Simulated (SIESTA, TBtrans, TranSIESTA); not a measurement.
# Transport through 1 layer of Au in Al(111), on the host's in-plane sites, first of a series, part 2 of 4

Aim: the trend of the conductance over a series that starts from 1 layer of Au in Al(111), on the host's in-plane sites. The current runs along the third cell vector; the first and last atoms are layers of the leads.

SIESTA 5.4.2, TranSIESTA 5.4.2 and TBtrans 5.4.2; LDA, numerical atomic orbitals (DZP), PseudoDojo norm-conserving files converted to PSML; Green functions with half-infinite leads (the session's first sound run).

So far. Step 2 (One principal layer of the lead): SIESTA lists orbital radii in bohr. The longest on the lead's atoms, 7.95 bohr, is 4.21 Å, so two such orbitals overlap up to 8.42 Å; the nearest atoms of layers two apart are 9.47 Å apart. The projectors of the pseudopotentials let the Hamiltonian reach a little farther than the overlap.

### Step 3. The junction at zero bias, 15 atoms, case layers 1

This step: LDA, numerical atomic orbitals (DZP), PseudoDojo norm-conserving files converted to PSML; open system by non-equilibrium Green functions (TranSIESTA 5.4.2).

Now the junction itself. A periodic cycle gives a start, then the density is found from Green functions with open boundaries, summed on a complex contour that starts below the deepest valence shell.

DEV.fdf reads:

```
SystemLabel DEV
NumberOfAtoms 15
NumberOfSpecies 2
%block ChemicalSpeciesLabel
  1 13 Al
  2 79 Au
%endblock ChemicalSpeciesLabel
LatticeConstant 1.0 Ang
%block LatticeVectors
  2.856711 0.000000 0.000000
  1.428356 2.473985 0.000000
  0.000000 0.000000 35.219916
%endblock LatticeVectors
AtomicCoordinatesFormat Ang
%block AtomicCoordinatesAndAtomicSpecies
  0.000000 0.000000 1.166248 1
  1.428356 0.824662 3.498743 1
  2.856711 1.649323 5.831238 1
  0.000000 0.000000 8.163733 1
  1.428356 0.824662 10.496228 1
  2.856711 1.649323 12.828723 1
  0.000000 0.000000 15.277463 2
  1.428356 0.824662 17.726203 1
  2.856711 1.649323 20.058698 1
  0.000000 0.000000 22.391193 1
  1.428356 0.824662 24.723688 1
  2.856711 1.649323 27.056183 1
  0.000000 0.000000 29.388678 1
  1.428356 0.824662 31.721173 1
  2.856711 1.649323 34.053669 1
%endblock AtomicCoordinatesAndAtomicSpecies
XC.Functional LDA
XC.Authors PW92
PAO.BasisSize DZP
PAO.EnergyShift 0.01 Ry
PAO.SplitNorm 0.15
Mesh.Cutoff 300 Ry
ElectronicTemperature 300 K
Spin non-polarized
MaxSCFIterations 200
SCF.MustConverge true
SCF.DM.Tolerance 0.002
SCF.H.Tolerance 0.03 eV
TS.SCF.DM.Tolerance 0.0001
TS.SCF.H.Tolerance 2.205e-04 Ry
SCF.Mixer.Method Pulay
SCF.Mixer.Weight 0.05
SCF.Mixer.History 10
WriteMullikenPop 1
%block kgrid.MonkhorstPack
  10 0 0 0.0
  0 10 0 0.0
  0 0 2 0.0
%endblock kgrid.MonkhorstPack
%block TS.Elecs
  Left
  Right
%endblock TS.Elecs
%block TS.Elec.Left
  HS ELEC.TSHS
  DM-init bulk
  chemical-potential Left
  semi-inf-direction -A3
  electrode-position 1
  bulk true
  Eta 0.0001 eV
  Out-of-core true
  tbt.Out-of-core false
%endblock TS.Elec.Left
%block TS.Elec.Right
  HS ELEC.TSHS
  DM-init bulk
  chemical-potential Right
  semi-inf-direction +A3
  electrode-position end -1
  bulk true
  Eta 0.0001 eV
  Out-of-core true
  tbt.Out-of-core false
%endblock TS.Elec.Right
%block TS.ChemPots
  Left
  Right
%endblock TS.ChemPots
%block TS.ChemPot.Left
  mu V/2
  contour.eq
    begin
      C-Left
      T-Left
    end
%endblock TS.ChemPot.Left
%block TS.Contour.C-Left
  part circle
  from -130.0 eV + V/2 to -10 kT + V/2
  points 40
  method g-legendre
%endblock TS.Contour.C-Left
%block TS.Contour.T-Left
  part tail
  from prev to inf
  points 10
  method g-fermi
%endblock TS.Contour.T-Left
%block TS.ChemPot.Right
  mu -V/2
  contour.eq
    begin
      C-Right
      T-Right
    end
%endblock TS.ChemPot.Right
%block TS.Contour.C-Right
  part circle
  from -130.0 eV - V/2 to -10 kT - V/2
  points 40
  method g-legendre
%endblock TS.Contour.C-Right
%block TS.Contour.T-Right
  part tail
  from prev to inf
  points 10
  method g-fermi
%endblock TS.Contour.T-Right
TS.Elecs.Neglect.Principal true
TS.Contours.Eq.Pole 2.5 eV
%block TS.Contours.nEq
  neq
%endblock TS.Contours.nEq
%block TS.Contour.nEq.neq
  part line
  from -|V|/2 - 5 kT to |V|/2 + 5 kT
  delta 0.02 eV
  method mid-rule
%endblock TS.Contour.nEq.neq
Diag.ParallelOverK true
SaveElectrostaticPotential true
DM.UseSaveDM true
SolutionMethod transiesta
TS.Voltage 0 eV
TS.SCF.dQ.Converge false
TS.Contours.nEq.Eta 0.005 eV
```

Run with:

```
$ OMP_NUM_THREADS=1 mpirun -n 4 siesta DEV.fdf > s0.scf0.out
```

The program printed:

```text
[set-up: chosen lines alone; mixer, timer, moment and ruler lines and repeats of a warning are left out throughout]
                           *  WELCOME TO SIESTA  *
reinit: Reading from file DEV.fdf
reinit: System Label: DEV
Semicore shell(s) with  8 electrons included in the valence for Au
# WARNING: This information might be incomplete!
siesta: System type = bulk
initatomlists: Number of atoms, orbitals, and projectors:     15   201   277
redata: Spin configuration                          = none
redata: Mesh Cutoff                                 =   300.0000 Ry
redata: Max. number of SCF Iter                     =      200
Total number of electrons:    61.000000
siesta: k-grid: Number of k-points = 116
Electrode: Left has very few k-points in the semi-infinite direction, at least 20 is recommended.
ts: Voltage                                         =    0.0000 Volts
ts: Electronic temperature                          =  300.000000 K
ts: Solution method                                 =    BTD
ts:           >> Electrodes <<
ts: >> Left
ts:   Semi-infinite direction for electrode         = negative wrt. E3
ts:   Chemical shift                                =    0.000000 eV
ts:   Electronic temperature                        =  300.000000 K
ts:   Bulk H, S in electrode region                 =    T
ts: >> Right
ts:   Semi-infinite direction for electrode         = positive wrt. E3
ts:   Chemical shift                                =    0.000000 eV
ts:   Electronic temperature                        =  300.000000 K
ts:   Bulk H, S in electrode region                 =    T
ts:            >> Residual contour <<
ts:    Number of poles                              =   16
ts:          >> Equilibrium contour <<
 Left principal cell is extending out with 384 elements:
    Atom 3 connects with atom 1
    Orbital 37 connects with orbital 11
    Hamiltonian value: |H(37,6368)|@R=2 =  0.647E-07 eV
    Overlap          :  S(37,6368)|@R=2 =   0.00
 Right principal cell is extending out with 384 elements:
    Atom 1 connects with atom 3
    Orbital 11 connects with orbital 37
    Hamiltonian value: |H(11,9826)|@R=-2 =  0.647E-07 eV
    Overlap          :  S(11,9826)|@R=-2 =   0.00
Attempting to read DM, EDM from TSDE file... Failed...
Attempting to read DM from file... Failed...
transiesta: Initialization run using siesta
InitMesh: MESH = 30 x 30 x 384 = 345600
InitMesh: Mesh cutoff (required, used) =   300.000   328.540 Ry
[...]
iscf     Eharris(eV)        E_KS(eV)     FreeEng(eV)     dDmax    Ef(eV) dHmax(eV)
   scf:    1    -1076.758470    -3651.752211    -3651.767804  1.592330 -3.873084658.026627
   scf:    2    81257.600389    20681.193494    20681.178461  7.510889-16.889167**********
   scf:    3   -11608.133029    -4032.576436    -4032.591797  6.562703 -5.721572526.469330
   scf:    4    -5150.914739    -4875.171731    -4875.184748  1.354091 -4.843173 98.456817
   scf:    5    -4920.353970    -4903.620656    -4903.633267  0.156897 -4.884733 52.793384
   scf:    6    -4871.166860    -4903.210345    -4903.226111  0.115166 -4.561384 58.065646
   scf:    7    -4863.717064    -4902.346686    -4902.361676  0.035206 -5.115742 48.690440
   scf:    8    -4900.776349    -4901.836519    -4901.851133  0.045472 -5.146207 57.696314
   scf:    9    -4915.446017    -4911.152399    -4911.166737  0.053721 -4.915101 26.658858
   scf:   10    -4880.353470    -4902.432602    -4902.448380  0.087784 -5.033163 26.282632
   scf:   11    -4891.847784    -4909.784763    -4909.798114  0.117376 -4.808555 16.225428
   scf:   12    -4905.312393    -4910.991440    -4911.005996  0.033565 -5.023071 27.379607
   scf:   13    -4907.045463    -4909.890654    -4909.905550  0.067357 -5.173279 22.923600
   scf:   14    -4907.416978    -4912.050708    -4912.067120  0.018519 -4.892033 20.644463
   scf:   15    -4907.887074    -4912.102740    -4912.117616  0.017988 -5.049653 15.889093
   scf:   16    -4911.889038    -4913.046173    -4913.062240  0.010751 -4.954192  7.703831
   scf:   17    -4912.854561    -4913.113910    -4913.129929  0.006564 -5.003259  2.575144
   scf:   18    -4913.225768    -4913.176162    -4913.192216  0.002290 -4.997144  1.475541
   scf:   19    -4913.208000    -4913.192918    -4913.208967  0.000754 -4.997444  1.143860
   scf:   20    -4913.215725    -4913.225663    -4913.241547  0.005752 -4.993643  0.240895
   scf:   21    -4913.226045    -4913.226486    -4913.242401  0.001343 -5.003575  0.078085
   scf:   22    -4913.226656    -4913.226578    -4913.242495  0.000967 -5.004559  0.053187
   scf:   23    -4913.226686    -4913.226651    -4913.242566  0.001694 -5.004905  0.023267
SCF Convergence by DM+H criterion
max |DM_out - DM_in|         :     0.0016944589
max |H_out - H_in|      (eV) :     0.0232669205
SCF cycle converged after 23 iterations
[...]
*  WELCOME TO TRANSIESTA  *
[...]
transiesta: Initializing bulk DM in electrodes.
[...]
transiesta: Charge distribution, target =     61.00000
Total charge                  [Q]  :     60.99438
Device                        [D]  :     42.05218
Left                          [E1] :     8.03824
Left                 / device [C1] :     0.94767
Right                         [E2] :     8.03824
Right                / device [C2] :     0.95629
Other                         [O]  :      0.96176
Excess charge                [dQ]  : -5.62213E-03
ts-q:         D        E1        C1        E2        C2         dQ
[... further lines left out ...]
ts-q:    42.060     8.038     0.947     8.038     0.967  0.121E-01
ts-scf:   22    -5114.039309    -5113.856329    -5113.856329  0.006867 -5.004905  0.776750
ts-q:    42.053     8.038     0.947     8.038     0.966  0.406E-02
ts-scf:   23    -5113.683901    -5113.773170    -5113.773170  0.001676 -5.004905  0.381089
ts-q:    42.048     8.038     0.948     8.038     0.963 -0.282E-02
ts-scf:   24    -5113.613792    -5113.696334    -5113.696334  0.001501 -5.004905  0.121771
ts-q:    42.054     8.038     0.948     8.038     0.964  0.495E-02
ts-scf:   25    -5113.862682    -5113.777954    -5113.777954  0.001497 -5.004905  0.218613
ts-q:    42.049     8.038     0.949     8.038     0.962 -0.250E-02
ts-scf:   26    -5113.613018    -5113.698380    -5113.698380  0.002594 -5.004905  0.225605
ts-q:    42.053     8.038     0.949     8.038     0.963  0.274E-02
ts-scf:   27    -5113.812047    -5113.754256    -5113.754256  0.001128 -5.004905  0.068315
ts-q:    42.052     8.038     0.948     8.038     0.963  0.176E-02
ts-scf:   28    -5113.733464    -5113.744123    -5113.744123  0.000259 -5.004905  0.046211
ts-q:    42.052     8.038     0.948     8.038     0.963  0.110E-02
ts-scf:   29    -5113.730352    -5113.737417    -5113.737417  0.000256 -5.004905  0.011152
ts-q:    42.052     8.038     0.948     8.038     0.963  0.104E-02
ts-scf:   30    -5113.737293    -5113.737372    -5113.737372  0.000177 -5.004905  0.010160
ts-q:    42.052     8.038     0.948     8.038     0.963  0.963E-03
ts-scf:   31    -5113.734963    -5113.736189    -5113.736189  0.000033 -5.004905  0.004540
ts-q:    42.052     8.038     0.948     8.038     0.963  0.113E-02
ts-scf:   32    -5113.740163    -5113.738134    -5113.738134  0.000073 -5.004905  0.010095
ts-q:    42.052     8.038     0.948     8.038     0.963  0.108E-02
ts-scf:   33    -5113.737593    -5113.737875    -5113.737875  0.000066 -5.004905  0.002926
SCF Convergence by DM+H criterion
max |DM_out - DM_in|         :     0.0000662173
max |H_out - H_in|      (eV) :     0.0029264246
     Q(TS) - Q(dev)          :     0.0010831609
SCF cycle converged after 33 iterations
[...]
siesta: E_KS(eV) =            -4913.2377
[...]
Max    0.678250    constrained
[...]
Max    0.678250    constrained
[...]
transiesta: Charge distribution, target =     61.00000
Total charge                  [Q]  :     61.00108
Device                        [D]  :     42.05212
Left                          [E1] :     8.03824
Left                 / device [C1] :     0.94807
Right                         [E2] :     8.03824
Right                / device [C2] :     0.96266
Other                         [O]  :      0.96176
Excess charge                [dQ]  :  1.08316E-03
[...]
siesta: Final energy (eV):
siesta:  Band Struct. =   -1108.630858
siesta:       Kinetic =    1476.847820
siesta:       Hartree =    9157.789340
siesta:         Edftu =       0.000000
siesta:       Eso     =       0.000000
siesta:    Ext. field =       0.000000
siesta:         Exch. =    -985.941045
siesta:         Corr. =    -120.588007
siesta:     Bulk bias =       0.000000
siesta:   Exch.-corr. =   -1106.529052
siesta:  Ion-electron =  -19979.150577
siesta:       Ion-ion =    5537.804769
siesta:       Ekinion =       0.000000
siesta: D3 dispersion =       0.000000
siesta:         Total =   -4913.237700
ts:         E-dN  =       0.000000
ts:     Band Stru =    -947.287641
ts:       Kinetic =    1343.222077
ts:      Ion-elec =  -20046.025009
ts:         Total =   -5113.737875
siesta:         Fermi =      -5.004905
siesta: Atomic forces (eV/Ang):
siesta:      1    0.000000    0.000000   -0.000885
siesta:      2   -0.000002   -0.000002   -0.012437
siesta:      3    0.000000   -0.000002   -0.184397
siesta:      4    0.000001    0.000003   -0.006315
siesta:      5    0.000000   -0.000000    0.061194
siesta:      6   -0.000000    0.000001    0.677218
siesta:      7   -0.000000   -0.000001   -0.003286
siesta:      8   -0.000001   -0.000000   -0.678250
siesta:      9    0.000001    0.000001   -0.061523
siesta:     10    0.000000    0.000000    0.004584
siesta:     11   -0.000001   -0.000001    0.006373
siesta:     12    0.000002    0.000004   -0.015341
siesta:     13    0.000000   -0.000002    0.195300
siesta:     14   -0.000002   -0.000001    0.011997
siesta:     15    0.000000    0.000000    0.002408
siesta: ----------------------------------------
siesta:    Tot    0.000000    0.000000   -0.003358
[...]
WARNING: BASIS_ENTHALPY and BASIS_HARRIS_ENTHALPY files are deprecated. They will be removed in future releases.
[...]
Mulliken Atomic Populations:
Atom #   charge [q] valence [e]  Species
     1     0.000009    2.999991  Al
     2     0.000205    2.999795  Al
     3     0.006634    2.993366  Al
     4     0.005068    2.994932  Al
     5     0.027518    2.972482  Al
     6    -0.257685    3.257685  Al
     7     0.435757   18.564243  Au
     8    -0.257902    3.257902  Al
     9     0.027523    2.972477  Al
    10     0.008229    2.991771  Al
    11     0.002795    2.997205  Al
    12     0.001217    2.998783  Al
    13    -0.000589    3.000589  Al
    14     0.000130    2.999870  Al
    15     0.000009    2.999991  Al
--------------------
 Total    -0.001083
[...]
Job completed
Job completed
```

Wall time 3.7 min (4 MPI ranks of Arm Neoverse V2, shared host); peak memory 1.2 GiB.

This step gave:

| Property | Result |
| --- | --- |
| orbitals | 201 |
| excess charge of the open region | 0.00108 e |

The open region is not held to a fixed charge; it ends 0.0011 electron over neutrality, which is small.

### Step 4. T(E) at 0 V, 15 atoms, case layers 1

This step: LDA, numerical atomic orbitals (DZP), PseudoDojo norm-conserving files converted to PSML; open system by non-equilibrium Green functions (TBtrans 5.4.2).

With the Hamiltonian fixed, the transmission follows on an energy grid along the real axis; no further self-consistency is needed.

TBT.fdf reads:

```
TS.Voltage 0 eV
%block TBT.k
  18 0 0 0.0
  0 18 0 0.0
  0 0 1 0.0
%endblock TBT.k
%block TBT.Contour.line
  from -1.02 eV to 1.02 eV
  delta 0.04 eV
  method mid-rule
%endblock TBT.Contour.line
TBT.T.Bulk true
TBT.DOS.Gf true
TBT.T.Eig 0
TBT.Elecs.Eta 0.0001 eV
%include DEV.fdf
```

Run with:

```
$ OMP_NUM_THREADS=1 mpirun -n 4 tbtrans TBT.fdf > s0.tbt0.out
```

The program printed:

```text
[set-up: chosen lines alone; mixer, timer, moment and ruler lines and repeats of a warning are left out throughout]
                           *  WELCOME TO TBtrans  *
reinit: Reading from file TBT.fdf
reinit: System Label: DEV
tbt: Number of transport k-points = 164
tbt: Electronic temperature (reference)             =  300.0000 K
tbt: No applied bias
tbt:           >> Electrodes <<
tbt: >> Left
tbt:   Chemical shift                               =    0.000000 eV
tbt:   Electronic temperature                       =  300.000000 K
tbt:   Electrode self-energy imaginary Eta          =  0.1000E-03 eV
tbt: >> Right
tbt:   Chemical shift                               =    0.000000 eV
tbt:   Electronic temperature                       =  300.000000 K
tbt:   Electrode self-energy imaginary Eta          =  0.1000E-03 eV
ts:              >> TBtrans contour <<
 Left principal cell is extending out with 384 elements:
    Atom 3 connects with atom 1
    Orbital 37 connects with orbital 11
    Hamiltonian value: |H(37,6368)|@R=2 =  0.647E-07 eV
    Overlap          :  S(37,6368)|@R=2 =   0.00
 Right principal cell is extending out with 384 elements:
    Atom 1 connects with atom 3
    Orbital 11 connects with orbital 37
    Hamiltonian value: |H(11,9826)|@R=-2 =  0.647E-07 eV
    Overlap          :  S(11,9826)|@R=-2 =   0.00
Region (9): [A]-device
  [ 4 -- 12 ]
  [ 1 -- 3 ]
  [ 4 -- 6 ]
  [ 13 -- 15 ]
  [ 9 -- 12 ]
Region (3): [TRI] device region
tbt: [memory] sum of electrode and sparse: 10.405 MB
tbt: Estimated file size of DEV.TBT.nc: 6.519 MB
[...]
Currents (ensure entire Fermi function window):
Left -> Right, V [V] / I [A]:  0.00000     V /  0.00000     A
Left -> Right, V [V] / P [W]:  0.00000     V /  0.00000     W
```

It took 23 s on 4 MPI ranks; peak memory 0.2 GiB.

This step gave:

```yaml
transmission_at_the_fermi_level: 0.8520
open_channels_of_the_lead: 1.336
conductance: 0.8506 G₀
conductance_per_area: 9.33e14 S/m²
```

One spin. Transmission against energy, zero at the Fermi level:

| energy (eV) | transmission |
| --- | --- |
| -1.000 | 0.891 |
| -0.880 | 0.911 |
| -0.800 | 0.921 |
| -0.760 | 0.913 |
| -0.640 | 0.909 |
| -0.520 | 0.913 |
| -0.400 | 0.873 |
| -0.320 | 0.872 |
| -0.280 | 0.861 |
| -0.160 | 0.840 |
| -0.080 | 0.874 |
| -0.040 | 0.862 |
| 0.000 | 0.852 |
| 0.040 | 0.831 |
| 0.160 | 0.884 |
| 0.280 | 0.887 |
| 0.400 | 0.905 |
| 0.520 | 0.917 |
| 0.600 | 0.957 |
| 0.640 | 0.941 |
| 0.760 | 0.910 |
| 0.800 | 0.929 |
| 0.880 | 0.924 |
| 1.000 | 0.913 |

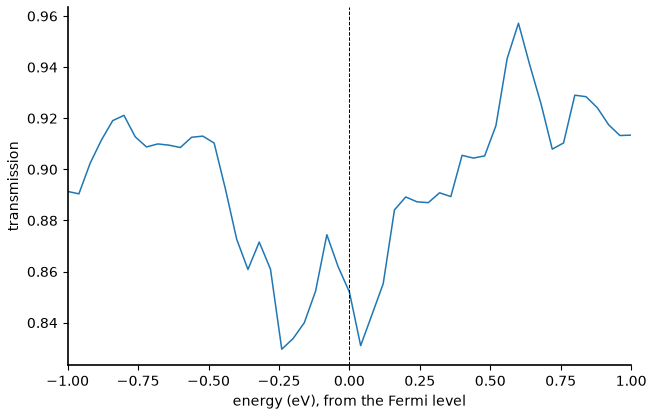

Transmission, plotted against energy.

At the mean Fermi level; k in fractions of b1, b2. Transmission by k, the first 40 of 164 rows:

```
      k1         k2    weight       t
 -0.4444   4.23e-17  0.006173  0.9679
 -0.3889   6.64e-17  0.006173  0.9971
 -0.3333   4.05e-17  0.006173  0.9796
 -0.2778   2.93e-17  0.006173  0.9969
 -0.2222   2.11e-17  0.006173  0.9997
 -0.1667   2.03e-17  0.006173  0.9824
 -0.1111   1.06e-17  0.006173  0.9384
-0.05556   5.28e-18  0.006173  0.8914
       0          0  0.003086  0.8732
     0.5  -4.75e-17  0.003086  0.9128
 -0.4444    0.05556  0.006173  0.8668
 -0.3889    0.05556  0.006173  0.9818
 -0.3333    0.05556  0.006173  0.9991
 -0.2778    0.05556  0.006173  0.9965
 -0.2222    0.05556  0.006173  0.9981
 -0.1667    0.05556  0.006173  0.9967
 -0.1111    0.05556  0.006173  0.9694
-0.05556    0.05556  0.006173  0.9248
       0    0.05556  0.006173  0.8914
 0.05556    0.05556  0.006173  0.8914
  0.1111    0.05556  0.006173  0.9248
  0.1667    0.05556  0.006173  0.9694
  0.2222    0.05556  0.006173  0.9967
  0.2778    0.05556  0.006173  0.9981
  0.3333    0.05556  0.006173  0.9963
  0.3889    0.05556  0.006173  0.9991
  0.4444    0.05556  0.006173  0.9818
     0.5    0.05556  0.006173  0.8668
 -0.4444     0.1111  0.006173   1.096
 -0.3889     0.1111  0.006173  0.2475
 -0.3333     0.1111  0.006173  0.9989
 -0.2778     0.1111  0.006173  0.9731
 -0.2222     0.1111  0.006173  0.9909
 -0.1667     0.1111  0.006173  0.9989
 -0.1111     0.1111  0.006173  0.9948
-0.05556     0.1111  0.006173  0.9694
       0     0.1111  0.006173  0.9384
 0.05556     0.1111  0.006173  0.9248
  0.1111     0.1111  0.006173  0.9384
  0.1667     0.1111  0.006173  0.9694
```

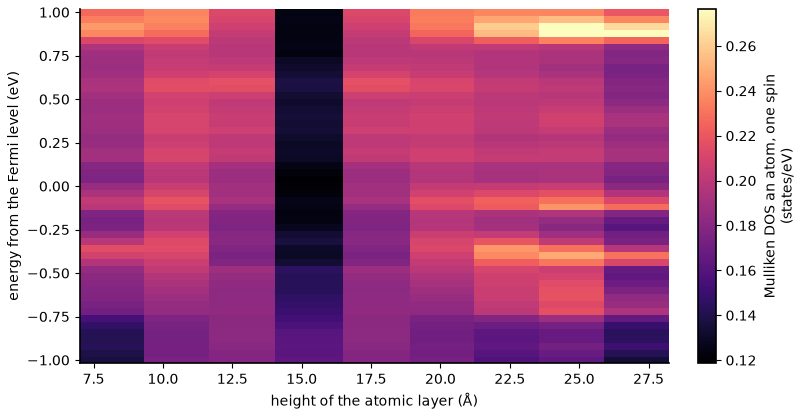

Mulliken DOS an atom, one spin over height of the atomic layer and energy from the Fermi level.

One spin. The open channels of the lead by energy, zero at the Fermi level:

| energy (eV) | open channels of the lead |
| --- | --- |
| -1.000 | 1.23 |
| -0.880 | 1.21 |
| -0.760 | 1.28 |
| -0.640 | 1.28 |
| -0.520 | 1.26 |
| -0.400 | 1.28 |
| -0.280 | 1.35 |
| -0.160 | 1.34 |
| -0.040 | 1.37 |
| 0.000 | 1.34 |
| 0.040 | 1.30 |
| 0.160 | 1.43 |
| 0.280 | 1.43 |
| 0.400 | 1.52 |
| 0.520 | 1.48 |
| 0.640 | 1.48 |
| 0.760 | 1.48 |
| 0.880 | 1.60 |
| 1.000 | 1.54 |

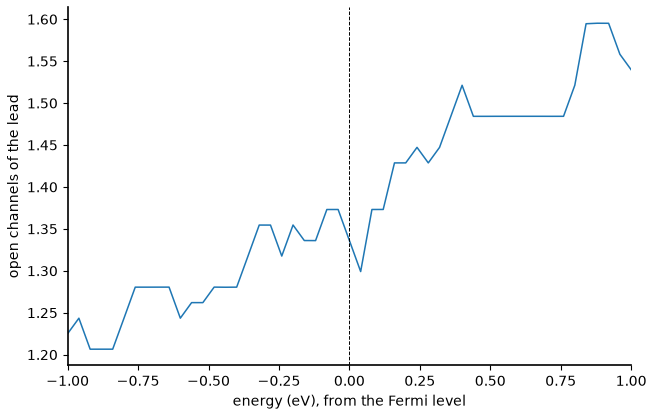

Open channels of the lead, plotted against energy.

One spin; device region. Table of density of states, device by energy, zero at the Fermi level; read off at these points:

```csv
energy (eV),"density of states, device (states/eV)"
-1.000,1.46
-0.880,1.49
-0.760,1.55
-0.640,1.67
-0.520,1.66
-0.400,1.82
-0.280,1.66
-0.160,1.62
-0.120,1.81
-0.040,1.74
0.000,1.68
0.040,1.62
0.160,1.74
0.280,1.70
0.400,1.75
0.520,1.72
0.560,1.77
0.640,1.72
0.760,1.68
0.880,2.05
0.920,2.05
1.000,1.94
```

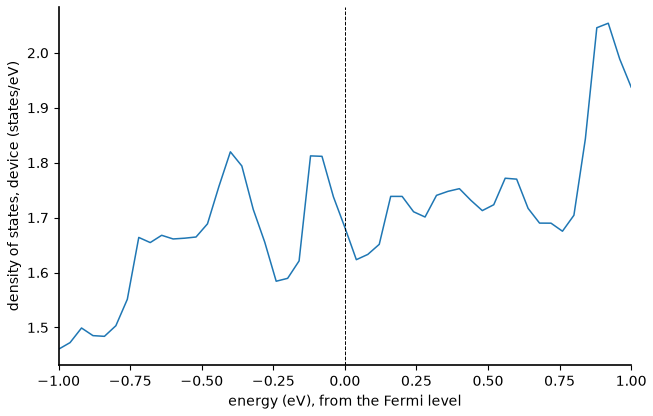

Density of states, device, plotted against energy.

The conductance is 0.851 G0. By hand: With G0 = 2e²/h = 77.48 µS, G = 0.851 × 77.48 µS = 65.9 µS, a resistance of 15.2 kΩ a cell. Per area that is a resistance of 0.00107 Ω µm², or 0.393 fΩ m² once the contact resistance of the lead's 1.343 channels (thermal mean) is taken off.

(Continued in part 3 of 4.)

[Logs are printed without paths, hosts, clocks, repeated set-up lines and the standing remarks that a program may print on its own settings, such as how far it seeks lower states.]

[Hosts, paths, dates, database ids (printed as entryN), source tags and the programs' standing remarks are cut or masked in the printed files.]

[The hand estimate by Mott's formula is printed only where it lies within 25 % of the full integral.]
